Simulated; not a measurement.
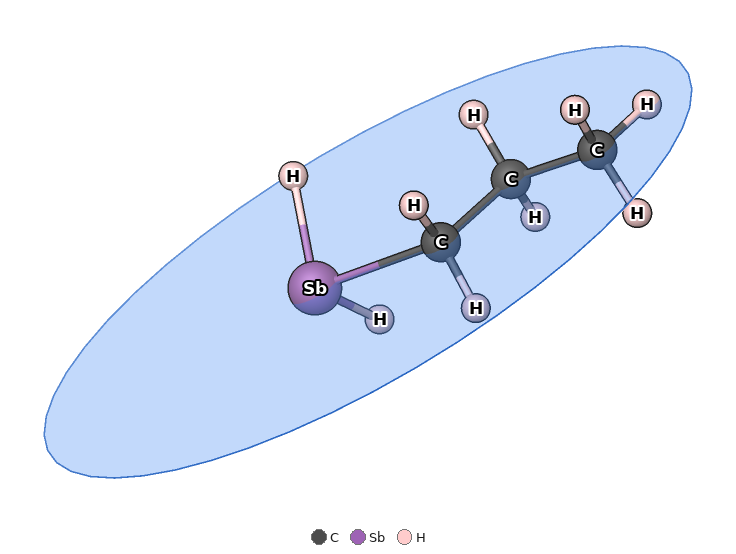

All proper rotation axes (lines) and mirror planes (discs) of the structure are drawn in. Depth is shown by fading: the farther an atom, the more it takes the colour of the background. Computed geometry: PBE0-D4/def2-TZVP optimisation. No frequency run is at hand to confirm it as a minimum.

Name the symmetry elements and the point group.

It has 1 mirror plane. Point group Cs. The group has 2 operations. The geometry is achiral, and symmetry allows a dipole moment.

Timing: the PBE0-D4/def2-TZVP relaxation behind this (13 atoms in its input) took 28 s of wall time on 4 threads of Intel Xeon Platinum 8259CL. The host was shared, and the program was a development build.
